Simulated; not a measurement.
# Molecular dynamics of AlH2Cl2 (part 1 of 4)

AlH2Cl2, multiplicity 2, computed with UKS BLYP-D4/def2-SVP.

It belongs to a series of runs on one base structure; here: dynamics from the highest image of the converged band. Figures and captions count atoms from 1; the log counts them from 0 in places.

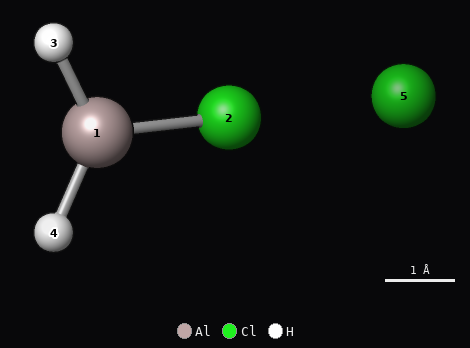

Figure 1. The structure as given in the input (ball-and-stick view, seen at a tilt; atoms are numbered from 1 in the order of the input). Sticks mark near contacts. Bond lengths as drawn: Al–Cl 2.14 Å and Al–H 1.58 Å.

## Input
```yaml
crystal:
  periodic: [false, false, false]
  atoms:
    - { symbol: Al, position_ang: [0.0, -0.027052, 0.000275] }
    - { symbol: Cl, position_ang: [0.0, 0.052936, 2.139282] }
    - { symbol: H, position_ang: [1.413411, -0.048837, -0.710968] }
    - { symbol: H, position_ang: [-1.413412, -0.048835, -0.710968] }
    - { symbol: Cl, position_ang: [1.0e-06, 0.07179, 5.022376] }
magnetization:
  spin_polarized: true
  initial_magnetization: 1
basis:
  gaussian: { orbitals: def2-SVP }
hamiltonian:
  xc: blyp
  dispersion: d4
md:
  timestep: 0.5
  n_steps: 200
  ensemble: nve
  temperature: 300.0
  initial_velocities: maxwell_boltzmann
  seed: 4150
```

Launch command:
```bash
dft run input.yaml --threads 1 --pin off --max-ram 2048MiB --backend cpu --events-out ev --progress --plain --runs-dir out
```

## Log
```
Engine: dft, aarch64-unknown-linux-gnu
Functional definition: BLYP
  parameter beta = 0.0042
  parameter a = 0.04918
  parameter b = 0.132
  parameter c = 0.2533
  parameter d = 0.349
  exchange = b88_x(beta = beta)
  correlation = lyp_c(a = a, b = b, c = c, d = d)
699 factors; their error is unknown
mean field evaluation 1: about -31663.0508 eV, gradient 1.3e1 eV
mean field evaluation 2: about -31663.5421 eV, gradient 1.0e1 eV
mean field evaluation 4: about -31664.2077 eV, gradient 5.1e-1 eV
mean field evaluation 8: about -31664.1693 eV, gradient 5.8e-2 eV
mean field evaluation 16: about -31664.1693 eV, gradient 5.0e-5 eV
mean field evaluation 32: about -31663.8610 eV, gradient 2.3e-1 eV
mean field evaluation 64: about -31663.9239 eV, gradient 4.0e-1 eV
mean field evaluation 96: about -31664.1693 eV, gradient 5.5e-6 eV
mean field -31664.16931349 eV, -1163.6367595260 hartree, gradient 5.5e-6 eV, S^2 0.751187; 9 other end points of the search recorded, 0 dependent functions left out
the calculation of the forces begins
reference -31664.16966561 eV, -1163.6367724661 hartree; 25, 24 occupied and 39, 40 virtual orbitals, 699 factors
md step     0: t =     0.00 fs  T =   300.0 K  F+E_penalty+E_count = -31664.34971356 eV  E_kin = 0.116334 eV  conserved = -31664.23337956 eV  (313 SCF iters)
these checks for a lower state are left out or cut short: starts, cluster_reference, orbital_swaps, neighbouring_geometries, increment
699 factors; their error is unknown
mean field -31664.16848709 eV, -1163.6367291561 hartree, gradient 1.0e-5 eV, S^2 0.751187; 0 other end points of the search recorded, 0 dependent functions left out
the calculation of the forces begins
reference -31664.16883934 eV, -1163.6367421013 hartree; 25, 24 occupied and 39, 40 virtual orbitals, 699 factors
md step     1: t =     0.50 fs  T =   297.7 K  F+E_penalty+E_count = -31664.34880215 eV  E_kin = 0.115431 eV  conserved = -31664.23337095 eV  (40 SCF iters)
[... from here on the SCF iterations and repeated set-up lines of each step are left out, up to the last step ...]
md step     2: t =     1.00 fs  T =   290.6 K  F+E_penalty+E_count = -31664.34603376 eV  E_kin = 0.112684 eV  conserved = -31664.23334966 eV  (37 SCF iters)
md step     3: t =     1.50 fs  T =   279.6 K  F+E_penalty+E_count = -31664.34173882 eV  E_kin = 0.108420 eV  conserved = -31664.23331924 eV  (37 SCF iters)
md step     4: t =     2.00 fs  T =   265.9 K  F+E_penalty+E_count = -31664.33639464 eV  E_kin = 0.103111 eV  conserved = -31664.23328376 eV  (37 SCF iters)
md step     5: t =     2.50 fs  T =   250.9 K  F+E_penalty+E_count = -31664.33056061 eV  E_kin = 0.097313 eV  conserved = -31664.23324758 eV  (37 SCF iters)
md step     6: t =     3.00 fs  T =   236.2 K  F+E_penalty+E_count = -31664.32481076 eV  E_kin = 0.091596 eV  conserved = -31664.23321449 eV  (37 SCF iters)
md step     7: t =     3.50 fs  T =   223.0 K  F+E_penalty+E_count = -31664.31967223 eV  E_kin = 0.086485 eV  conserved = -31664.23318766 eV  (34 SCF iters)
md step     8: t =     4.00 fs  T =   212.5 K  F+E_penalty+E_count = -31664.31557382 eV  E_kin = 0.082404 eV  conserved = -31664.23316980 eV  (36 SCF iters)
md step     9: t =     4.50 fs  T =   205.4 K  F+E_penalty+E_count = -31664.31280613 eV  E_kin = 0.079645 eV  conserved = -31664.23316141 eV  (37 SCF iters)
md step    10: t =     5.00 fs  T =   202.0 K  F+E_penalty+E_count = -31664.31150132 eV  E_kin = 0.078338 eV  conserved = -31664.23316372 eV  (36 SCF iters)
md step    11: t =     5.50 fs  T =   202.3 K  F+E_penalty+E_count = -31664.31162299 eV  E_kin = 0.078447 eV  conserved = -31664.23317602 eV  (36 SCF iters)
md step    12: t =     6.00 fs  T =   205.7 K  F+E_penalty+E_count = -31664.31297490 eV  E_kin = 0.079778 eV  conserved = -31664.23319703 eV  (36 SCF iters)
md step    13: t =     6.50 fs  T =   211.5 K  F+E_penalty+E_count = -31664.31522185 eV  E_kin = 0.081997 eV  conserved = -31664.23322475 eV  (37 SCF iters)
md step    14: t =     7.00 fs  T =   218.3 K  F+E_penalty+E_count = -31664.31792255 eV  E_kin = 0.084666 eV  conserved = -31664.23325665 eV  (37 SCF iters)
md step    15: t =     7.50 fs  T =   225.1 K  F+E_penalty+E_count = -31664.32057194 eV  E_kin = 0.087282 eV  conserved = -31664.23328946 eV  (35 SCF iters)
md step    16: t =     8.00 fs  T =   230.4 K  F+E_penalty+E_count = -31664.32265218 eV  E_kin = 0.089332 eV  conserved = -31664.23331994 eV  (35 SCF iters)
md step    17: t =     8.50 fs  T =   233.0 K  F+E_penalty+E_count = -31664.32368774 eV  E_kin = 0.090343 eV  conserved = -31664.23334445 eV  (35 SCF iters)
md step    18: t =     9.00 fs  T =   231.9 K  F+E_penalty+E_count = -31664.32330329 eV  E_kin = 0.089944 eV  conserved = -31664.23335938 eV  (35 SCF iters)
md step    19: t =     9.50 fs  T =   226.7 K  F+E_penalty+E_count = -31664.32127898 eV  E_kin = 0.087917 eV  conserved = -31664.23336188 eV  (35 SCF iters)
md step    20: t =    10.00 fs  T =   217.2 K  F+E_penalty+E_count = -31664.31759526 eV  E_kin = 0.084245 eV  conserved = -31664.23335013 eV  (35 SCF iters)
md step    21: t =    10.50 fs  T =   204.1 K  F+E_penalty+E_count = -31664.31245945 eV  E_kin = 0.079135 eV  conserved = -31664.23332397 eV  (35 SCF iters)
md step    22: t =    11.00 fs  T =   188.3 K  F+E_penalty+E_count = -31664.30630488 eV  E_kin = 0.073019 eV  conserved = -31664.23328616 eV  (35 SCF iters)
md step    23: t =    11.50 fs  T =   171.5 K  F+E_penalty+E_count = -31664.29975144 eV  E_kin = 0.066511 eV  conserved = -31664.23324048 eV  (35 SCF iters)
md step    24: t =    12.00 fs  T =   155.6 K  F+E_penalty+E_count = -31664.29353333 eV  E_kin = 0.060339 eV  conserved = -31664.23319401 eV  (35 SCF iters)
md step    25: t =    12.50 fs  T =   142.4 K  F+E_penalty+E_count = -31664.28839164 eV  E_kin = 0.055237 eV  conserved = -31664.23315459 eV  (33 SCF iters)
md step    26: t =    13.00 fs  T =   133.6 K  F+E_penalty+E_count = -31664.28495364 eV  E_kin = 0.051825 eV  conserved = -31664.23312910 eV  (33 SCF iters)
md step    27: t =    13.50 fs  T =   130.2 K  F+E_penalty+E_count = -31664.28362254 eV  E_kin = 0.050500 eV  conserved = -31664.23312260 eV  (35 SCF iters)
md step    28: t =    14.00 fs  T =   132.5 K  F+E_penalty+E_count = -31664.28450065 eV  E_kin = 0.051364 eV  conserved = -31664.23313653 eV  (35 SCF iters)
md step    29: t =    14.50 fs  T =   139.8 K  F+E_penalty+E_count = -31664.28736756 eV  E_kin = 0.054199 eV  conserved = -31664.23316841 eV  (36 SCF iters)
md step    30: t =    15.00 fs  T =   150.9 K  F+E_penalty+E_count = -31664.29171877 eV  E_kin = 0.058506 eV  conserved = -31664.23321236 eV  (35 SCF iters)
md step    31: t =    15.50 fs  T =   164.0 K  F+E_penalty+E_count = -31664.29685627 eV  E_kin = 0.063596 eV  conserved = -31664.23326063 eV  (35 SCF iters)
md step    32: t =    16.00 fs  T =   177.2 K  F+E_penalty+E_count = -31664.30200963 eV  E_kin = 0.068704 eV  conserved = -31664.23330521 eV  (33 SCF iters)
md step    33: t =    16.50 fs  T =   188.6 K  F+E_penalty+E_count = -31664.30646110 eV  E_kin = 0.073122 eV  conserved = -31664.23333924 eV  (34 SCF iters)
md step    34: t =    17.00 fs  T =   196.7 K  F+E_penalty+E_count = -31664.30965154 eV  E_kin = 0.076293 eV  conserved = -31664.23335903 eV  (34 SCF iters)
md step    35: t =    17.50 fs  T =   200.8 K  F+E_penalty+E_count = -31664.31124722 eV  E_kin = 0.077885 eV  conserved = -31664.23336268 eV  (34 SCF iters)
md step    36: t =    18.00 fs  T =   200.7 K  F+E_penalty+E_count = -31664.31116742 eV  E_kin = 0.077816 eV  conserved = -31664.23335130 eV  (34 SCF iters)
md step    37: t =    18.50 fs  T =   196.6 K  F+E_penalty+E_count = -31664.30957018 eV  E_kin = 0.076242 eV  conserved = -31664.23332772 eV  (36 SCF iters)
md step    38: t =    19.00 fs  T =   189.6 K  F+E_penalty+E_count = -31664.30680879 eV  E_kin = 0.073513 eV  conserved = -31664.23329621 eV  (35 SCF iters)
md step    39: t =    19.50 fs  T =   180.8 K  F+E_penalty+E_count = -31664.30336801 eV  E_kin = 0.070107 eV  conserved = -31664.23326117 eV  (35 SCF iters)
md step    40: t =    20.00 fs  T =   171.7 K  F+E_penalty+E_count = -31664.29979321 eV  E_kin = 0.066566 eV  conserved = -31664.23322688 eV  (33 SCF iters)
md step    41: t =    20.50 fs  T =   163.6 K  F+E_penalty+E_count = -31664.29662164 eV  E_kin = 0.063424 eV  conserved = -31664.23319746 eV  (36 SCF iters)
md step    42: t =    21.00 fs  T =   157.7 K  F+E_penalty+E_count = -31664.29432079 eV  E_kin = 0.061146 eV  conserved = -31664.23317523 eV  (35 SCF iters)
md step    43: t =    21.50 fs  T =   154.9 K  F+E_penalty+E_count = -31664.29324371 eV  E_kin = 0.060081 eV  conserved = -31664.23316223 eV  (36 SCF iters)
md step    44: t =    22.00 fs  T =   155.9 K  F+E_penalty+E_count = -31664.29359776 eV  E_kin = 0.060439 eV  conserved = -31664.23315899 eV  (37 SCF iters)
md step    45: t =    22.50 fs  T =   160.6 K  F+E_penalty+E_count = -31664.29543219 eV  E_kin = 0.062267 eV  conserved = -31664.23316565 eV  (36 SCF iters)
md step    46: t =    23.00 fs  T =   168.8 K  F+E_penalty+E_count = -31664.29863943 eV  E_kin = 0.065458 eV  conserved = -31664.23318124 eV  (35 SCF iters)
md step    47: t =    23.50 fs  T =   179.9 K  F+E_penalty+E_count = -31664.30297052 eV  E_kin = 0.069766 eV  conserved = -31664.23320404 eV  (36 SCF iters)
md step    48: t =    24.00 fs  T =   193.0 K  F+E_penalty+E_count = -31664.30806153 eV  E_kin = 0.074830 eV  conserved = -31664.23323201 eV  (37 SCF iters)
md step    49: t =    24.50 fs  T =   206.8 K  F+E_penalty+E_count = -31664.31346730 eV  E_kin = 0.080205 eV  conserved = -31664.23326253 eV  (36 SCF iters)
md step    50: t =    25.00 fs  T =   220.3 K  F+E_penalty+E_count = -31664.31870247 eV  E_kin = 0.085410 eV  conserved = -31664.23329290 eV  (37 SCF iters)
md step    51: t =    25.50 fs  T =   232.0 K  F+E_penalty+E_count = -31664.32328624 eV  E_kin = 0.089966 eV  conserved = -31664.23332016 eV  (35 SCF iters)
md step    52: t =    26.00 fs  T =   241.0 K  F+E_penalty+E_count = -31664.32679059 eV  E_kin = 0.093449 eV  conserved = -31664.23334126 eV  (35 SCF iters)
md step    53: t =    26.50 fs  T =   246.4 K  F+E_penalty+E_count = -31664.32888899 eV  E_kin = 0.095536 eV  conserved = -31664.23335332 eV  (35 SCF iters)
md step    54: t =    27.00 fs  T =   247.7 K  F+E_penalty+E_count = -31664.32940165 eV  E_kin = 0.096048 eV  conserved = -31664.23335399 eV  (36 SCF iters)
md step    55: t =    27.50 fs  T =   245.0 K  F+E_penalty+E_count = -31664.32833126 eV  E_kin = 0.094989 eV  conserved = -31664.23334189 eV  (37 SCF iters)
md step    56: t =    28.00 fs  T =   238.7 K  F+E_penalty+E_count = -31664.32588183 eV  E_kin = 0.092564 eV  conserved = -31664.23331737 eV  (36 SCF iters)
md step    57: t =    28.50 fs  T =   229.9 K  F+E_penalty+E_count = -31664.32245210 eV  E_kin = 0.089169 eV  conserved = -31664.23328304 eV  (38 SCF iters)
md step    58: t =    29.00 fs  T =   220.1 K  F+E_penalty+E_count = -31664.31859633 eV  E_kin = 0.085354 eV  conserved = -31664.23324275 eV  (39 SCF iters)
md step    59: t =    29.50 fs  T =   210.8 K  F+E_penalty+E_count = -31664.31495563 eV  E_kin = 0.081753 eV  conserved = -31664.23320279 eV  (38 SCF iters)
md step    60: t =    30.00 fs  T =   203.7 K  F+E_penalty+E_count = -31664.31216177 eV  E_kin = 0.078992 eV  conserved = -31664.23316990 eV  (37 SCF iters)
md step    61: t =    30.50 fs  T =   200.1 K  F+E_penalty+E_count = -31664.31073232 eV  E_kin = 0.077582 eV  conserved = -31664.23315012 eV  (41 SCF iters)
md step    62: t =    31.00 fs  T =   200.7 K  F+E_penalty+E_count = -31664.31097732 eV  E_kin = 0.077830 eV  conserved = -31664.23314734 eV  (36 SCF iters)
md step    63: t =    31.50 fs  T =   205.7 K  F+E_penalty+E_count = -31664.31293929 eV  E_kin = 0.079777 eV  conserved = -31664.23316232 eV  (39 SCF iters)
md step    64: t =    32.00 fs  T =   214.5 K  F+E_penalty+E_count = -31664.31638196 eV  E_kin = 0.083190 eV  conserved = -31664.23319236 eV  (39 SCF iters)
md step    65: t =    32.50 fs  T =   225.9 K  F+E_penalty+E_count = -31664.32083159 eV  E_kin = 0.087600 eV  conserved = -31664.23323187 eV  (38 SCF iters)
md step    66: t =    33.00 fs  T =   238.2 K  F+E_penalty+E_count = -31664.32566204 eV  E_kin = 0.092388 eV  conserved = -31664.23327409 eV  (37 SCF iters)
md step    67: t =    33.50 fs  T =   249.9 K  F+E_penalty+E_count = -31664.33020262 eV  E_kin = 0.096891 eV  conserved = -31664.23331192 eV  (37 SCF iters)
md step    68: t =    34.00 fs  T =   259.2 K  F+E_penalty+E_count = -31664.33384755 eV  E_kin = 0.100508 eV  conserved = -31664.23333951 eV  (37 SCF iters)
md step    69: t =    34.50 fs  T =   265.1 K  F+E_penalty+E_count = -31664.33614557 eV  E_kin = 0.102792 eV  conserved = -31664.23335392 eV  (52 SCF iters)
md step    70: t =    35.00 fs  T =   266.9 K  F+E_penalty+E_count = -31664.33685368 eV  E_kin = 0.103500 eV  conserved = -31664.23335384 eV  (37 SCF iters)
md step    71: t =    35.50 fs  T =   264.6 K  F+E_penalty+E_count = -31664.33595559 eV  E_kin = 0.102615 eV  conserved = -31664.23334059 eV  (37 SCF iters)
md step    72: t =    36.00 fs  T =   258.7 K  F+E_penalty+E_count = -31664.33364352 eV  E_kin = 0.100326 eV  conserved = -31664.23331711 eV  (52 SCF iters)
md step    73: t =    36.50 fs  T =   250.1 K  F+E_penalty+E_count = -31664.33027395 eV  E_kin = 0.096987 eV  conserved = -31664.23328718 eV  (38 SCF iters)
md step    74: t =    37.00 fs  T =   240.0 K  F+E_penalty+E_count = -31664.32630795 eV  E_kin = 0.093053 eV  conserved = -31664.23325514 eV  (51 SCF iters)
md step    75: t =    37.50 fs  T =   229.6 K  F+E_penalty+E_count = -31664.32224519 eV  E_kin = 0.089020 eV  conserved = -31664.23322498 eV  (37 SCF iters)
md step    76: t =    38.00 fs  T =   220.1 K  F+E_penalty+E_count = -31664.31856138 eV  E_kin = 0.085362 eV  conserved = -31664.23319970 eV  (37 SCF iters)
md step    77: t =    38.50 fs  T =   212.7 K  F+E_penalty+E_count = -31664.31565633 eV  E_kin = 0.082475 eV  conserved = -31664.23318181 eV  (54 SCF iters)
md step    78: t =    39.00 fs  T =   208.0 K  F+E_penalty+E_count = -31664.31381458 eV  E_kin = 0.080642 eV  conserved = -31664.23317274 eV  (39 SCF iters)
md step    79: t =    39.50 fs  T =   206.3 K  F+E_penalty+E_count = -31664.31318205 eV  E_kin = 0.080009 eV  conserved = -31664.23317294 eV  (41 SCF iters)
md step    80: t =    40.00 fs  T =   207.8 K  F+E_penalty+E_count = -31664.31375779 eV  E_kin = 0.080576 eV  conserved = -31664.23318205 eV  (40 SCF iters)
md step    81: t =    40.50 fs  T =   212.0 K  F+E_penalty+E_count = -31664.31539966 eV  E_kin = 0.082201 eV  conserved = -31664.23319905 eV  (40 SCF iters)
md step    82: t =    41.00 fs  T =   218.2 K  F+E_penalty+E_count = -31664.31784098 eV  E_kin = 0.084619 eV  conserved = -31664.23322219 eV  (40 SCF iters)
md step    83: t =    41.50 fs  T =   225.6 K  F+E_penalty+E_count = -31664.32071733 eV  E_kin = 0.087468 eV  conserved = -31664.23324948 eV  (39 SCF iters)
md step    84: t =    42.00 fs  T =   232.9 K  F+E_penalty+E_count = -31664.32359989 eV  E_kin = 0.090321 eV  conserved = -31664.23327848 eV  (41 SCF iters)
md step    85: t =    42.50 fs  T =   239.1 K  F+E_penalty+E_count = -31664.32603528 eV  E_kin = 0.092729 eV  conserved = -31664.23330647 eV  (40 SCF iters)
md step    86: t =    43.00 fs  T =   243.1 K  F+E_penalty+E_count = -31664.32759009 eV  E_kin = 0.094260 eV  conserved = -31664.23333047 eV  (40 SCF iters)
md step    87: t =    43.50 fs  T =   243.8 K  F+E_penalty+E_count = -31664.32789893 eV  E_kin = 0.094551 eV  conserved = -31664.23334752 eV  (40 SCF iters)
md step    88: t =    44.00 fs  T =   240.7 K  F+E_penalty+E_count = -31664.32671234 eV  E_kin = 0.093358 eV  conserved = -31664.23335460 eV  (40 SCF iters)
md step    89: t =    44.50 fs  T =   233.6 K  F+E_penalty+E_count = -31664.32394120 eV  E_kin = 0.090592 eV  conserved = -31664.23334966 eV  (40 SCF iters)
md step    90: t =    45.00 fs  T =   222.7 K  F+E_penalty+E_count = -31664.31968836 eV  E_kin = 0.086357 eV  conserved = -31664.23333171 eV  (41 SCF iters)
md step    91: t =    45.50 fs  T =   208.8 K  F+E_penalty+E_count = -31664.31426105 eV  E_kin = 0.080959 eV  conserved = -31664.23330206 eV  (41 SCF iters)
md step    92: t =    46.00 fs  T =   193.1 K  F+E_penalty+E_count = -31664.30815201 eV  E_kin = 0.074889 eV  conserved = -31664.23326330 eV  (40 SCF iters)
md step    93: t =    46.50 fs  T =   177.3 K  F+E_penalty+E_count = -31664.30198976 eV  E_kin = 0.068769 eV  conserved = -31664.23322093 eV  (40 SCF iters)
md step    94: t =    47.00 fs  T =   163.2 K  F+E_penalty+E_count = -31664.29645376 eV  E_kin = 0.063272 eV  conserved = -31664.23318165 eV  (39 SCF iters)
md step    95: t =    47.50 fs  T =   152.2 K  F+E_penalty+E_count = -31664.29216907 eV  E_kin = 0.059017 eV  conserved = -31664.23315244 eV  (39 SCF iters)
md step    96: t =    48.00 fs  T =   145.6 K  F+E_penalty+E_count = -31664.28959806 eV  E_kin = 0.056459 eV  conserved = -31664.23313892 eV  (37 SCF iters)
md step    97: t =    48.50 fs  T =   143.9 K  F+E_penalty+E_count = -31664.28895350 eV  E_kin = 0.055809 eV  conserved = -31664.23314400 eV  (38 SCF iters)
md step    98: t =    49.00 fs  T =   147.0 K  F+E_penalty+E_count = -31664.29015449 eV  E_kin = 0.056988 eV  conserved = -31664.23316696 eV  (39 SCF iters)
md step    99: t =    49.50 fs  T =   153.8 K  F+E_penalty+E_count = -31664.29283797 eV  E_kin = 0.059634 eV  conserved = -31664.23320358 eV  (37 SCF iters)
md step   100: t =    50.00 fs  T =   162.9 K  F+E_penalty+E_count = -31664.29642441 eV  E_kin = 0.063177 eV  conserved = -31664.23324709 eV  (37 SCF iters)
md step   101: t =    50.50 fs  T =   172.6 K  F+E_penalty+E_count = -31664.30022290 eV  E_kin = 0.066933 eV  conserved = -31664.23328975 eV  (39 SCF iters)
md step   102: t =    51.00 fs  T =   181.1 K  F+E_penalty+E_count = -31664.30355190 eV  E_kin = 0.070227 eV  conserved = -31664.23332448 eV  (40 SCF iters)
md step   103: t =    51.50 fs  T =   187.0 K  F+E_penalty+E_count = -31664.30585030 eV  E_kin = 0.072504 eV  conserved = -31664.23334594 eV  (39 SCF iters)
md step   104: t =    52.00 fs  T =   189.3 K  F+E_penalty+E_count = -31664.30675988 eV  E_kin = 0.073408 eV  conserved = -31664.23335214 eV  (40 SCF iters)
md step   105: t =    52.50 fs  T =   187.8 K  F+E_penalty+E_count = -31664.30616481 eV  E_kin = 0.072822 eV  conserved = -31664.23334290 eV  (40 SCF iters)
md step   106: t =    53.00 fs  T =   182.8 K  F+E_penalty+E_count = -31664.30419207 eV  E_kin = 0.070871 eV  conserved = -31664.23332068 eV  (41 SCF iters)
md step   107: t =    53.50 fs  T =   175.1 K  F+E_penalty+E_count = -31664.30117474 eV  E_kin = 0.067885 eV  conserved = -31664.23328959 eV  (42 SCF iters)
```

Timing: the BLYP-D4/def2-SVP dynamics run behind this (5 atoms in its input) took 7.6 min of wall time on one thread of Arm Neoverse V2, with a peak memory of 0.14 GiB. The host was shared with other jobs. The program was a development build.
